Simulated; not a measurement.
Run report: EuF$_{2}$, single-point calculation

System: EuF$_{2}$ (3 atoms in the cell).
Method: DFT PBE+U, scalar-relativistic, plane waves, PAW, Ueff = 7 eV on Eu f, spin-polarised.

It belongs to a series of runs on one base structure; here: coarse mesh, to find the state of the open shells. Figures and captions count atoms from 1; the log counts them from 0 in places.

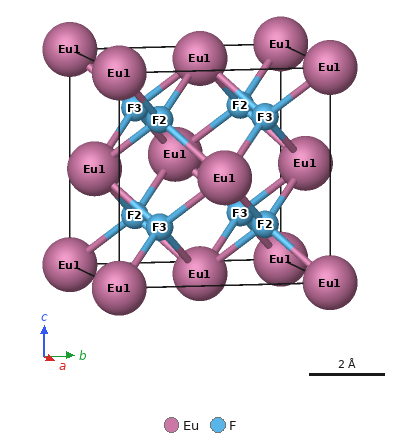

*The structure as given in the input (ball-and-stick view of the cell 4 times as large as that of the calculation, set on its symmetry axes, seen slightly off an axis; atoms are numbered from 1 in the order of the input).*

Near neighbours in the crystal (not all of them lie inside the picture): Eu has 8 F at 2.51 Å; F has 4 Eu at 2.51 Å.

**Input file**
```yaml
crystal:
  lattice:
    - [0.0, 2.897999016, 2.897999016]
    - [2.897999016, 0.0, 2.897999016]
    - [2.897999016, 2.897999016, 0.0]
  atoms:
    - { symbol: Eu, position: [0.0, 0.0, 0.0], spin: 7.0 }
    - { symbol: F, position: [0.25, 0.25, 0.25] }
    - { symbol: F, position: [0.75, 0.75, 0.75] }
basis:
  ecutwfc: 420
  ecutrho_ratio: 4
kpoints:
  mp_grid: { grid: [4, 4, 4] }
hamiltonian:
  xc: pbe
  hubbard: { sites: [{ species: Eu, l: f, u_eff: 7.0 }] }
scf:
  occupations: { method: gaussian, width: 0.05 }
output:
  forces: true
  stress: true
  eigenvalues: true
  populations: true
  hubbard: { sites: [{ species: Eu, l: f }] }
magnetization:
  spin_polarized: true
```

Launched with:
```bash
dft run input.yaml --threads 4 --pin off --max-ram 9216MiB --backend cpu --events-out ev --progress --plain --runs-dir out
```

**Output**
```
Eu: projections on atomic orbitals take those of the free atom [Kr 4d10] 4f7 5s2 5p6 5d0 6s2, of charge +0.00 (hamiltonian.pseudopotentials.projection_atoms); the dataset's partial waves leave at most 1.0e-3 of an orbital's norm unspanned inside its sphere
F: projections on atomic orbitals take those of the free atom [He] 2s2 2p5, of charge +0.00 (hamiltonian.pseudopotentials.projection_atoms); the dataset's partial waves leave at most 1.6e-8 of an orbital's norm unspanned inside its sphere
Engine: dft, aarch64-unknown-linux-gnu
Pseudopotentials: kind: paw
Pseudopotential: Eu, paw, valence charge 17, recommended cutoff 420 eV (normal), Eu.paw
Pseudopotential: F, paw, valence charge 7, recommended cutoff 420 eV (normal), F.paw
Functional definition: PBE
  parameter kappa = 0.804
  parameter beta = 0.06672455060314922
  exchange = pbe_x(kappa = kappa, mu = beta*pi^2/3)
  correlation = pbe_c(beta = beta)
Crystal: 3 atoms, lattice volume = 48.677 Å³
Basis set: ecut = 420 eV, 941 PW (Γ), exchange–correlation on 60×60×60 points (8 copies of the dense FFT grid, shifted against one another)
Bands: 27, of which v1, the nominal top of the filled ones, is band 16 counted from 1 (15 counted from 0)
Symmetry: 48 space group operations
Space group: Fm-3m (ITA 225), of the structure as read, at distance tolerance 3.7e-5 Å
Magnetic group: BNS 225.116 (UNI 1618), of the structure as read, at distance tolerance 3.7e-5 Å
k-points: 8 of 64
Non-local potential: Eu, projectors of the file, l = 0: 3, l = 1: 2, l = 2: 2, l = 3: 3
Non-local potential: F, projectors of the file, l = 0: 2, l = 1: 2, l = 2: 1
PAW form: soft (Blöchl's): semilocal exchange-correlation on the pseudo side does not see the compensation charge
PAW one-centre angular grid: Eu, 590 points (default); XC on 64 Gauss nodes
PAW one-centre angular grid: F, 110 points (default); XC on 64 Gauss nodes
Initial density: superposition of atomic densities (chi_scale 0.1, normalization cell)
Initial wavefunctions: pseudopotential atomic-orbital guess
Functional: x = pbe(κ = 0.804, μ = 0.2195149727645171), c = pbe(β = 0.06672455060314922)
SCF iter   1: F=—  HF=-10387.299483 eV  |F-HF|=—  |Δ(HF+E_count)|=         —  Δρ=8.25e-2 (↑8.25e-2 ↓5.70e-2)  dr2=5.85e0  dr2_m=6.57e-1  M=7.000 μB ∫|m|=7.027 μB  β_m=0.30  ethr=3.10e-3  ⟨swp⟩=5.8  Hψ=1813  notcnv=0  defer=1
preconditioner: auto → none  [insulator: Δε(μ)=0.276 eV  Ē_g=18.653 eV  σ=0.050 eV  W_gap=0.65  n_scr=14 (ndim 8)  ℏωp=28.7 eV  f_vac=0.000  D(μ)=0.16/eV (n_scr^D=0)  ε∞_Penn≈3.4]
SCF iter   2: F=—  HF=-10387.068528 eV  |F-HF|=—  |Δ(HF+E_count)|=   2.31e-1  Δρ=3.67e-2 (↑3.67e-2 ↓2.26e-2)  dr2=6.52e-1  dr2_m=2.41e-1  M=7.000 μB ∫|m|=7.048 μB  β_m=0.36  ethr=3.10e-3  ⟨swp⟩=2.9  Hψ=1049  notcnv=0
SCF iter   3: F=—  HF=-10388.101216 eV  |F-HF|=—  |Δ(HF+E_count)|=    1.03e0  Δρ=1.84e-2 (↑1.84e-2 ↓1.13e-2)  dr2=1.14e-1  dr2_m=6.52e-2  M=7.000 μB ∫|m|=7.057 μB  β_m=0.61  ethr=2.10e-3  ⟨swp⟩=2.7  Hψ=847  notcnv=0
SCF iter   4: F=—  HF=-10388.796481 eV  |F-HF|=—  |Δ(HF+E_count)|=   6.95e-1  Δρ=8.06e-3 (↑8.06e-3 ↓4.31e-3)  dr2=4.40e-2  dr2_m=4.62e-3  M=7.000 μB ∫|m|=7.065 μB  β_m=0.51  ethr=3.67e-4  ⟨swp⟩=3.1  Hψ=927  notcnv=0
SCF iter   5: F=—  HF=-10388.791069 eV  |F-HF|=—  |Δ(HF+E_count)|=   5.41e-3  Δρ=1.37e-3 (↑1.17e-3 ↓1.37e-3)  dr2=9.78e-4  dr2_m=1.82e-4  M=7.000 μB ∫|m|=7.061 μB  β_m=0.61  ethr=1.42e-4  ⟨swp⟩=3.2  Hψ=965  notcnv=0
SCF iter   6: F=—  HF=-10388.791183 eV  |F-HF|=—  |Δ(HF+E_count)|=   1.13e-4  Δρ=6.30e-4 (↑6.30e-4 ↓2.06e-4)  dr2=1.51e-4  dr2_m=5.15e-5  M=7.000 μB ∫|m|=7.060 μB  β_m=0.68  ethr=3.15e-6  ⟨swp⟩=2.2  Hψ=911  notcnv=0
Initial density: handed on by an earlier stage of this run
iter 1 solved again at ethr=5.09e-7 eV; its pass at ethr=3.23e-6 eV (dr2=1.58e-4 eV) is discarded
SCF iter   1: F=—  HF=-10388.791184 eV  |F-HF|=—  |Δ(HF+E_count)|=         —  Δρ=6.25e-4 (↑6.25e-4 ↓2.10e-4)  dr2=1.51e-4  dr2_m=5.05e-5  M=7.000 μB ∫|m|=7.060 μB  ethr=5.09e-7  ⟨swp⟩=2.2  Hψ=2943  notcnv=0
iteration 1: the SCF starts in the orbital order of the open f shells that the search before it chose, by its bands or by converging an SCF in each of two, with that order's moments; no other order was found more than 0.2 meV higher (one found slightly lower counts as degenerate)
preconditioner: auto → none  [insulator: Δε(μ)=2.992 eV  Ē_g=18.000 eV  σ=0.050 eV  W_gap=1.00  n_scr=14 (ndim 8)  ℏωp=28.7 eV  f_vac=0.148  D(μ)=0.00/eV (n_scr^D=0)  ε∞_Penn≈3.5]
SCF iter   2: F=—  HF=-10388.791405 eV  |F-HF|=—  |Δ(HF+E_count)|=   2.22e-4  Δρ=6.80e-4 (↑6.80e-4 ↓4.05e-4)  dr2=4.16e-4  dr2_m=2.00e-5  M=7.000 μB ∫|m|=7.059 μB  β_m=0.30  ethr=4.87e-7  ⟨swp⟩=2.0  Hψ=839  notcnv=0
SCF iter   3: F=—  HF=-10388.791238 eV  |F-HF|=—  |Δ(HF+E_count)|=   1.67e-4  Δρ=5.25e-5 (↑5.25e-5 ↓3.61e-5)  dr2=2.75e-6  dr2_m=1.63e-7  M=7.000 μB ∫|m|=7.059 μB  β_m=0.31  ethr=4.87e-7  ⟨swp⟩=2.0  Hψ=787  notcnv=0
SCF iter   4: F=—  HF=-10388.791237 eV  |F-HF|=—  |Δ(HF+E_count)|=   1.23e-6  Δρ=1.84e-5 (↑1.46e-5 ↓1.84e-5)  dr2=1.26e-7  dr2_m=6.09e-8  M=7.000 μB ∫|m|=7.059 μB  β_m=0.36  ethr=8.87e-9  ⟨swp⟩=2.0  Hψ=632  notcnv=0
SCF iter   5: F=-10388.791237 eV  HF=-10388.791237 eV  |F-HF|=1.79e-7  |Δ(HF+E_count)|=   2.94e-7  Δρ=1.24e-5 (↑1.24e-5 ↓9.61e-6)  dr2=4.92e-8  dr2_m=3.43e-8  M=7.000 μB ∫|m|=7.059 μB  ethr=3.23e-10  ⟨swp⟩=5.6  Hψ=1726  notcnv=0
SCF 1 converged in 5 iterations: F = -10388.791237 eV  dr2 = 4.92e-8
  greatest PAW one-centre occupation: 1.000 electrons in one spin orbital (limit 2), on the Eu atom at site 0 (counted from 0), in its partial waves of l = 0
SCF converged after 11 iterations (6 of them in the search for the orbital order of the open f shells)
Magnetization: 7.0000 μB (19.0000 up, 12.0000 down)
Absolute magnetization: 7.0594 μB (∫|ρ↑−ρ↓|, with the PAW one-centre terms)
Spin contamination: 0.0052 ħ² per cell (⟨S²⟩ above its minimum at these occupations)
Per-site moments (μB) at R_I (Å): [(6.767325358297853, 1.035268066799301), (-0.0049917604627921575, 1.035268066799301), (-0.0049917604627920465, 1.035268066799301)]
Free energy (F): -10388.791237 eV
Harris-Foulkes:  -10388.791237 eV  (|F-HF|=1.79e-7)
Internal energy: -10388.791237 eV  (E = F + TS)
E sigma→0 (E₀):  -10388.791237 eV
Fermi energy:    10.121442 eV
--- Per-component energies (eV) ---
  E_band       = -51.994848
  E_kinetic    = 764.580016
  E_local      = -3030.444878  (includes V_loc(G=0)·N_el)
  E_nonlocal   = 631.817368
  E_hartree    = 1188.636355
  E_xc         = -337.295158
  E_vxc        = -408.044264  (∫ρ·V_xc dr)
  E_hubbard    = 0.091269  (on-site DFT+U / exact-exchange correction)
  E_vhub       = -24.360292  (the Hubbard potential's part of the band-sum identity)
  E_paw        = -6795.246195  (= ΣΔE_a)
  E_vpaw       = -362.812663  (= ΣTr[D̂ρ^β])
  E_aug_tail   = 0.004178  (compensation charges beyond the density's cutoff)
  E_ewald      = -2810.934192
  E_smearing   = -0.000000  (= −TS)
  E_closure    = -0.000000  (closes the sum)
  Σ components = -10388.791237   (vs F -10388.791237, Δ=0.00e0)
--- Forces (eV/Å), atoms counted from 1 ---
  atom   1  Eu    -0.00000000     0.00000000     0.00000000
  atom   2  F      0.00000000     0.00000000    -0.00000000
  atom   3  F     -0.00000000     0.00000000    -0.00000000
  max |Σ_I F_I| component: 9.25e-18 eV/Å
--- Stress (GPa, compression-positive) ---
        4.345455      -0.000000       0.000000
        0.000000       4.345455      -0.000000
        0.000000       0.000000       4.345455
  P = ⅓ Tr σ = 4.3455 GPa (43.455 kbar)
--- Band table (eV; the first three rows and the last of 16) ---
  k-point 0 ↑: bands = ["-29.9278", "-14.4835", "-14.0694", "-8.7519", "-8.7519", "-8.7519", "3.1397", "3.1397", "3.1397", "4.6770", "4.6770", "4.6770", "8.3512", "8.3512", "8.3512", "8.4378", "8.4925", "8.4925", "8.4925", "11.6112", "14.3341", "14.3341", "17.0239", "17.0239", "17.0239", "21.7051", "21.7051"]
  k-point 1 ↑: bands = ["-29.9115", "-14.5515", "-14.1578", "-8.7894", "-8.7894", "-8.6483", "3.3740", "3.3740", "3.6195", "4.2766", "4.5525", "4.5525", "8.3199", "8.3199", "8.3382", "8.3538", "8.4690", "8.4690", "8.4837", "12.9829", "14.4112", "14.4112", "16.4186", "16.9650", "16.9650", "19.4750", "23.0632"]
  k-point 2 ↑: bands = ["-29.8951", "-14.5716", "-14.2999", "-8.8266", "-8.8266", "-8.5325", "3.6544", "3.6544", "3.9847", "4.0968", "4.3781", "4.3781", "8.1723", "8.2817", "8.2817", "8.3562", "8.4757", "8.4757", "8.5457", "14.4941", "14.4941", "14.6274", "15.4142", "16.9038", "16.9038", "18.6782", "24.3468"]
  k-point 7 ↓: bands = ["-26.7378", "-14.4512", "-14.4512", "-6.6876", "-6.3520", "-6.3520", "3.2899", "3.7861", "4.3914", "4.3914", "4.6971", "4.8430", "13.4797", "16.0803", "16.1534", "16.1534", "18.3741", "19.7197", "19.7197", "19.9407", "19.9716", "19.9913", "19.9913", "20.1750", "20.4842", "21.5937", "21.5937"]
Occupation matrices written to [file]
--- Löwdin populations: 3 sites ---
  site symbol       q [e]    m [muB]
     0     Eu     16.1418     7.0098
     1      F      7.4081    -0.0073
     2      F      7.4081    -0.0073
  spilling = 0.001357 (of n_electrons = 31.000000)
--- Occupation matrices: 1 shell (run DFT+U table (all-electron-ortho-atomic); ε = 1.93e-3) ---
  Eu0 f_4F: site group Oh (m-3m)
  Eu0 f_4F up     Tr n = 6.9931  λ = 0.998 0.998 0.998 0.999 1.000 1.000 1.000  [7× z3 0.14 (T1u 0.43) T1u(0.43)]
  Eu0 f_4F dn     Tr n = 0.0192  λ = 0.002 0.002 0.002 0.002 0.002 0.002 0.006  [6× z3 0.17 (T1u 0.50) T1u(0.50) | xyz 1.00 (A2u 1.00) A2u(1.00)]
  Tr n, λ and their labels are of the run-group-symmetrised matrices; stabiliser: 48 of 96 elements of G0×{1,Θ} (closed), max defect 4.1e-15 at τ = 4.1e-4
```

**File populations.tsv**
```
# site	symbol	l	j	q_up	q_dn
# orbitals = lowdin
# n_electrons = 31.000000
# spilling = 0.001357
# projection_atom_Eu: [Kr 4d10] 4f7 5s2 5p6 5d0 6s2
# projection_atom_F: [He] 2s2 2p5
0	Eu	0_5S	-	0.966953	0.968863
0	Eu	0_6S	-	0.121082	0.113768
0	Eu	1_5P	-	2.984738	2.978811
0	Eu	2_5D	-	0.509005	0.477201
0	Eu	3_4F	-	6.994006	0.027325
1	F	0_2S	-	0.913776	0.912898
1	F	1_2P	-	2.786627	2.794783
2	F	0_2S	-	0.913776	0.912898
2	F	1_2P	-	2.786627	2.794783
```

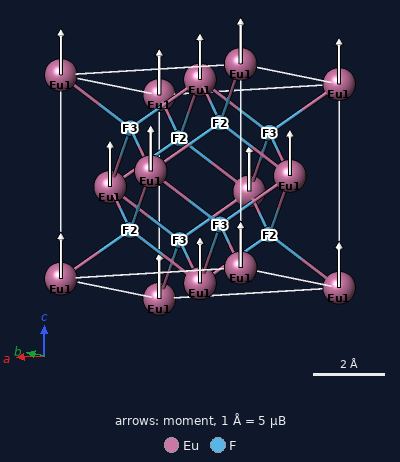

*Magnetic moments of the sites as white arrows (ball-and-stick view of the cell 4 times as large as that of the calculation, set on its symmetry axes, seen at an oblique angle; atoms are numbered from 1 in the order of the input); small moments hardly show. The run is collinear, so the axis drawn is arbitrary.*

Site moments: Eu1 (6.77 μB). They are counted near the atoms and needn't add up to the moment of the cell.

**Key numbers**

| quantity | value |
| --- | --- |
| outcome | converged |
| space group (tolerance 0.01 Å) | Fm-3m (225) |
| electrons treated | 31 |
| free energy | −10388.7912 eV |
| Fermi energy | 10.121 eV |
| gap on the k-point mesh | 2.98 eV |
| net moment of the cell | 7.00 μB |
| integrated absolute moment | 7.06 μB |
| pressure | 4.35 GPa |
| largest force (length of the vector) | under 0.001 eV/Å |
| hardware | 4 threads of Arm Neoverse V1, 24 GiB of memory available, shared host |
| wall time | 2.5 s (CPU time 6.5 s) |
| peak memory | 0.35 GiB |

Warnings of the run: the state was not tested for a lower one. DFT+U on an f shell has many self-consistent states, and spin–orbit coupling is left out here.
